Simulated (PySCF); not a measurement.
## Spin–spin coupling calculation of C5H4F3N

The run: spin–spin coupling calculation of C5H4F3N. Method and program: PBE/3-21G indirect spin-spin coupling, non-relativistic, gas phase (PySCF 2.14.0).

The run did not end well. The geometry comes from this level: GFN2-xTB.

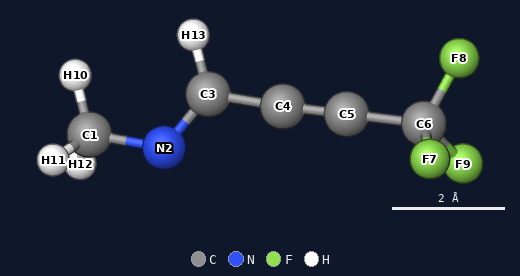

*The input geometry (ball-and-stick view, seen at a tilt; atoms are numbered from 1 in the order of the input).*

Bond lengths as drawn: C–C 1.20 to 1.45 Å, C–F 1.34 Å, C–H 1.09 to 1.10 Å and C–N 1.26 to 1.42 Å.

**The input**
```
{"job": {"kind": "j", "xc": "PBE", "basis": "3-21G", "scf": {"guess": "1e", "max_cycle": 93}}, "charge": 0, "multiplicity": 1}
C      2.982947     0.430595     0.280610
N      1.624388     0.531966    -0.117437
C      0.770039    -0.294334     0.298267
C     -0.584930    -0.205097    -0.089355
C     -1.749182    -0.172247    -0.392461
C     -3.154626    -0.125145    -0.762149
F     -3.736341     1.026070    -0.392313
F     -3.860024    -1.114641    -0.188211
F     -3.333848    -0.243354    -2.086702
H      3.191864    -0.407951     0.959335
H      3.261349     1.371328     0.758588
H      3.590059     0.335207    -0.621259
H      0.993917    -1.131911     0.977605
```

The first line tells a small driver script what to run in PySCF; the rest is the geometry in Å.

Hardware: 1 CPU thread, shared host.

Command:
```bash
OMP_NUM_THREADS=1 python <driver script> task.json out
```

**The program's output**
```
final grid: 123336 points
cycle   1  E = -239.2561302689  dE =  2.018e+02  |g| = 9.818e+00  |ddm| = 1.725e+02
cycle   2  E = -196.3223087868  dE =  4.293e+01  |g| = 1.267e+01  |ddm| = 1.809e+02
cycle   3  E = -454.5203324223  dE = -2.582e+02  |g| = 1.002e+01  |ddm| = 5.429e+01
cycle   4  E = -469.2781864903  dE = -1.476e+01  |g| = 9.748e+00  |ddm| = 1.591e+02
cycle   5  E = -495.1392165865  dE = -2.586e+01  |g| = 7.955e+00  |ddm| = 7.557e+01
cycle   6  E = -476.7932638825  dE =  1.835e+01  |g| = 1.153e+01  |ddm| = 6.910e+01
cycle   7  E = -477.1849938376  dE = -3.917e-01  |g| = 1.143e+01  |ddm| = 4.346e-01
cycle   8  E = -476.7147173936  dE =  4.703e-01  |g| = 1.159e+01  |ddm| = 7.415e-01
cycle   9  E = -482.2956285464  dE = -5.581e+00  |g| = 9.224e+00  |ddm| = 1.054e+01
cycle  10  E = -233.7152401480  dE =  2.486e+02  |g| = 1.005e+01  |ddm| = 1.999e+02
[... 73 cycles left out ...]
cycle  84  E = -449.7169343627  dE = -6.768e-01  |g| = 1.039e+01  |ddm| = 1.134e+00
cycle  85  E = -448.3863744690  dE =  1.331e+00  |g| = 1.083e+01  |ddm| = 1.435e+00
cycle  86  E = -450.7995320236  dE = -2.413e+00  |g| = 1.002e+01  |ddm| = 7.556e+00
cycle  87  E = -453.9578554379  dE = -3.158e+00  |g| = 1.016e+01  |ddm| = 1.473e+01
cycle  88  E = -459.5944104841  dE = -5.637e+00  |g| = 9.674e+00  |ddm| = 9.551e+00
cycle  89  E = -454.4263411666  dE =  5.168e+00  |g| = 1.015e+01  |ddm| = 9.973e+00
cycle  90  E = -452.0936836283  dE =  2.333e+00  |g| = 9.861e+00  |ddm| = 8.369e+00
cycle  91  E = -232.1741981247  dE =  2.199e+02  |g| = 1.021e+01  |ddm| = 1.850e+02
cycle  92  E = -452.4464182223  dE = -2.203e+02  |g| = 9.878e+00  |ddm| = 1.854e+02
cycle  93  E = -451.9634962226  dE =  4.829e-01  |g| = 9.866e+00  |ddm| = 4.895e+00
SCF not converged, last energy = -451.9634962226
```

**What the run reported**

```tsv
quantity	value
outcome	not converged
total energy	−451.963496 hartree
HOMO	−5.41 eV
LUMO	−5.25 eV
dipole moment	415.59 D
wall time	59 s
peak memory	0.4 GiB
```

**What went wrong**

Some settings of this run were drawn to be unusual or wrong. The run did not converge. At least one of its steps failed, so the values that rest on that step are not results.

Hardware: one thread of Arm Neoverse N1. The machine was shared with other jobs.
